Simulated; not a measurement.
Run report: LaTl₃, single-point calculation

- system: LaTl₃ (Pm-3m, 4 atoms in the cell)
- method: DFT PBE, scalar-relativistic, plane waves, PAW, no spin polarisation

Figures and captions count atoms from 1; the log counts them from 0 in places.

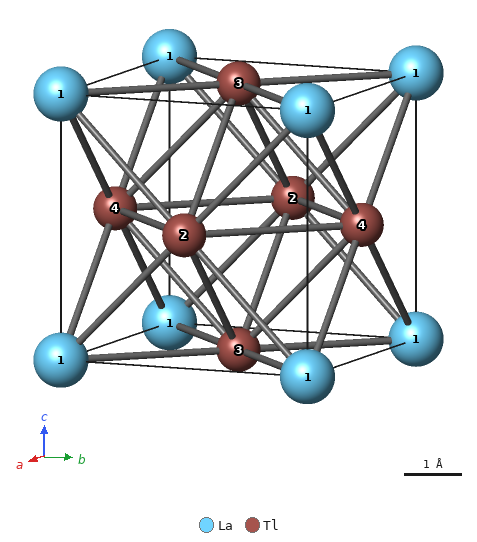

**Figure 1.** The input geometry (ball-and-stick view of the cell of the calculation, seen slightly off an axis; atoms are numbered from 1 in the order of the input).

The input:
```yaml
crystal:
  lattice:
    - [4.7989986337, 0.0, 0.0]
    - [0.0, 4.7989986337, 0.0]
    - [0.0, 0.0, 4.7989986337]
  atoms:
    - { symbol: La, position: [0.0, 0.0, 0.0] }
    - { symbol: Tl, position: [0.0, 0.5, 0.5] }
    - { symbol: Tl, position: [0.5, 0.5, 0.0] }
    - { symbol: Tl, position: [0.5, 0.0, 0.5] }
basis:
  ecutwfc: 420
  ecutrho_ratio: 4
kpoints:
  mp_grid: { grid: [6, 6, 6] }
hamiltonian:
  xc: pbe
scf:
  occupations: { method: gaussian, width: 0.05 }
output:
  forces: true
  stress: true
  eigenvalues: true
```

Machine: 4 threads of Arm Neoverse V1, 24 GiB of memory available, shared host.

Launch command:
```bash
dft run input.yaml --threads 4 --pin off --max-ram 6144MiB --backend cpu --events-out ev --progress --plain --runs-dir out
```

Log:
```
Engine: dft, aarch64-unknown-linux-gnu
Pseudopotentials: kind: paw
Pseudopotential: La, paw, valence charge 11, recommended cutoff 420 eV (normal), La.paw
Pseudopotential: Tl, paw, valence charge 13, recommended cutoff 420 eV (normal), Tl.paw
Functional definition: PBE
  parameter kappa = 0.804
  parameter beta = 0.06672455060314922
  exchange = pbe_x(kappa = kappa, mu = beta*pi^2/3)
  correlation = pbe_c(beta = beta)
Crystal: 4 atoms, lattice volume = 110.523 Å³
Basis set: ecut = 420 eV, 2109 PW (Γ), exchange–correlation on 72×72×72 points (8 copies of the dense FFT grid, shifted against one another)
Bands: 30, of which v1, the nominal top of the filled ones, is band 25 counted from 1 (24 counted from 0)
Symmetry: 48 space group operations
Space group: Pm-3m (ITA 221), of the structure as read, at distance tolerance 4.8e-5 Å
k-points: 20 of 216
Non-local potential: La, projectors of the file, l = 0: 3, l = 1: 2, l = 2: 2, l = 3: 3
Non-local potential: Tl, projectors of the file, l = 0: 2, l = 1: 2, l = 2: 2, l = 3: 1
PAW form: soft (Blöchl's): semilocal exchange-correlation on the pseudo side does not see the compensation charge
PAW one-centre angular grid: La, 590 points (default); XC on 64 Gauss nodes
PAW one-centre angular grid: Tl, 590 points (default); XC on 64 Gauss nodes
Initial density: superposition of atomic densities (neutral atoms: chi_scale 0, normalization atom), corrected by the library's trained network
Initial wavefunctions: pseudopotential atomic-orbital guess
Functional: x = pbe(κ = 0.804, μ = 0.2195149727645171), c = pbe(β = 0.06672455060314922)
SCF iter   1: F=—  HF=-40583.920030 eV  |F-HF|=—  |Δ(HF+E_count)|=         —  Δρ=1.60e-3  dr2=7.35e-3  ethr=1.77e-3  ⟨swp⟩=4.7  Hψ=2448  notcnv=0
preconditioner: auto → Resta (q_TF=auto, 2.390 Å⁻¹)  ε∞=5.6  [insulator: Δε(μ)=0.108 eV  Ē_g=11.450 eV  σ=0.050 eV  W_gap=0.58  n_scr=26 (ndim 8)  ℏωp=24.5 eV  f_vac=0.000  D(μ)=1.86/eV (n_scr^D=6)  ε∞_Penn≈5.6]
SCF iter   2: F=—  HF=-40583.918238 eV  |F-HF|=—  |Δ(HF+E_count)|=   1.79e-3  Δρ=8.82e-4  dr2=1.97e-3  ethr=1.47e-5  ⟨swp⟩=2.2  Hψ=1228  notcnv=0  defer=14
SCF iter   3: F=—  HF=-40583.917891 eV  |F-HF|=—  |Δ(HF+E_count)|=   3.48e-4  Δρ=2.39e-4  dr2=1.28e-4  ethr=3.93e-6  ⟨swp⟩=2.0  Hψ=745  notcnv=0  defer=14
SCF iter   4: F=—  HF=-40583.917872 eV  |F-HF|=—  |Δ(HF+E_count)|=   1.84e-5  Δρ=5.21e-5  dr2=3.36e-6  ethr=2.56e-7  ⟨swp⟩=2.0  Hψ=841  notcnv=0  defer=14
SCF iter   5: F=—  HF=-40583.917854 eV  |F-HF|=—  |Δ(HF+E_count)|=   1.84e-5  Δρ=1.25e-5  dr2=1.62e-7  ethr=6.71e-9  ⟨swp⟩=2.4  Hψ=1028  notcnv=0  defer=14
SCF iter   6: F=-40583.917854 eV  HF=-40583.917854 eV  |F-HF|=4.72e-9  |Δ(HF+E_count)|=   3.54e-9  Δρ=2.52e-6  dr2=4.36e-9  ethr=2.00e-10  ⟨swp⟩=8.4  Hψ=2712  notcnv=0
SCF 1 converged in 6 iterations: F = -40583.917854 eV  dr2 = 4.36e-9
  greatest PAW one-centre occupation: 0.971 electrons in one spin orbital (limit 2), on the La atom at site 0 (counted from 0), in its partial waves of l = 0
```

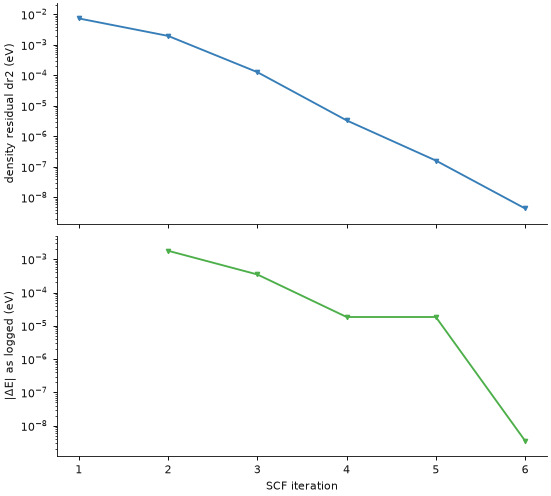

**Figure 2.** Convergence of the self-consistent field: density residual dr2 and size of the energy change against the SCF iteration. The residual falls at every step.

```
SCF converged after 6 iterations
Free energy (F): -40583.917854 eV
Harris-Foulkes:  -40583.917854 eV  (|F-HF|=4.72e-9)
Internal energy: -40583.915531 eV  (E = F + TS)
E sigma→0 (E₀):  -40583.916693 eV
Entropy (-TS):   -0.002323 eV (-0.581 meV/atom)
Fermi energy:    11.994687 eV
--- Per-component energies (eV) ---
  E_band       = 50.175613
  E_kinetic    = 1198.872342
  E_local      = -2817.540527  (includes V_loc(G=0)·N_el)
  E_nonlocal   = 1045.357944
  E_hartree    = 1043.305336
  E_xc         = -832.466851
  E_vxc        = -575.993405  (∫ρ·V_xc dr)
  E_paw        = -35912.196278  (= ΣΔE_a)
  E_vpaw       = -887.132009  (= ΣTr[D̂ρ^β])
  E_aug_tail   = 0.000104  (compensation charges beyond the density's cutoff)
  E_ewald      = -4309.247601
  E_smearing   = -0.002323  (= −TS)
  E_closure    = 0.000000  (closes the sum)
  Σ components = -40583.917854   (vs F -40583.917854, Δ=0.00e0)
--- Forces (eV/Å), atoms counted from 1 ---
  atom   1  La    -0.00000000     0.00000000     0.00000000
  atom   2  Tl     0.00000000    -0.00000000    -0.00000000
  atom   3  Tl    -0.00000000     0.00000000     0.00000000
  atom   4  Tl    -0.00000000    -0.00000000     0.00000000
  max |Σ_I F_I| component: 2.80e-29 eV/Å
--- Stress (GPa, compression-positive) ---
        3.416428      -0.000000       0.000000
        0.000000       3.416428       0.000000
        0.000000       0.000000       3.416428
  P = ⅓ Tr σ = 3.4164 GPa (34.164 kbar)
--- Band table (eV; the first three rows and the last of 20) ---
  k-point 0: bands = ["-20.7857", "-4.5255", "-4.5255", "-4.5255", "0.1723", "0.1723", "0.1723", "0.1760", "0.3712", "0.3712", "0.6323", "0.6323", "0.6323", "0.8306", "0.8306", "1.0182", "1.0906", "1.0906", "1.0906", "2.5887", "7.9465", "7.9465", "11.0727", "11.0727", "11.0727", "13.4081", "13.4081", "13.4081", "13.8477", "14.1015"]
  k-point 1: bands = ["-20.7846", "-4.5714", "-4.5319", "-4.5319", "0.1867", "0.2216", "0.2281", "0.2281", "0.3967", "0.4146", "0.6175", "0.6523", "0.6523", "0.8009", "0.8313", "0.9873", "1.0232", "1.0232", "1.0907", "2.8248", "7.2273", "8.0434", "11.0482", "11.0482", "11.6047", "12.8347", "13.2660", "13.2660", "13.8495", "14.0043"]
  k-point 2: bands = ["-20.7824", "-4.6601", "-4.5446", "-4.5446", "0.2188", "0.3358", "0.3811", "0.3811", "0.4490", "0.5233", "0.5843", "0.6886", "0.6886", "0.7135", "0.8277", "0.8519", "0.8519", "0.9091", "1.0907", "3.4906", "5.9041", "8.2878", "10.9148", "10.9148", "11.7291", "12.6411", "13.2090", "13.2090", "13.8534", "13.9488"]
  k-point 19: bands = ["-20.7758", "-4.6037", "-4.6037", "-4.6037", "0.3074", "0.3074", "0.3074", "0.3249", "0.4570", "0.4570", "0.4570", "0.6966", "0.6966", "0.6966", "0.7137", "0.7137", "1.0275", "1.0275", "1.0275", "6.1664", "6.1664", "6.1664", "8.9187", "10.7509", "10.7509", "10.7509", "13.7939", "13.7939", "13.7939", "13.8545"]
```

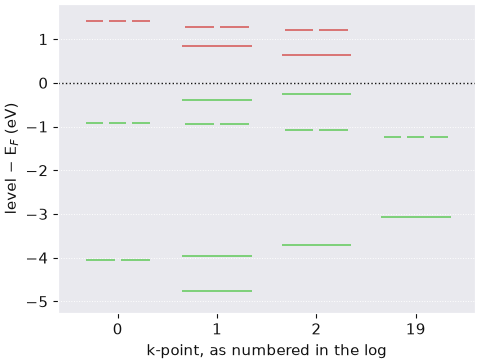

**Figure 3.** Kohn–Sham levels near the Fermi level (dotted) at the few k-points that the log prints; levels within 0.02 eV of each other stand side by side. The system is metallic on the full mesh.

Results in brief:

- outcome: converged
- space group (tolerance 0.01 Å): Pm-3m (221)
- electrons treated: 50
- free energy: −40583.9179 eV
- Fermi energy: 11.995 eV
- gap on the k-point mesh: none (metallic)
- pressure: 3.42 GPa
- largest force (length of the vector): under 0.001 eV/Å
- wall time: 1.2 s (CPU time 4.2 s)
- peak memory: 0.41 GiB

Remarks:

Spin–orbit coupling is left out, which matters for Tl.
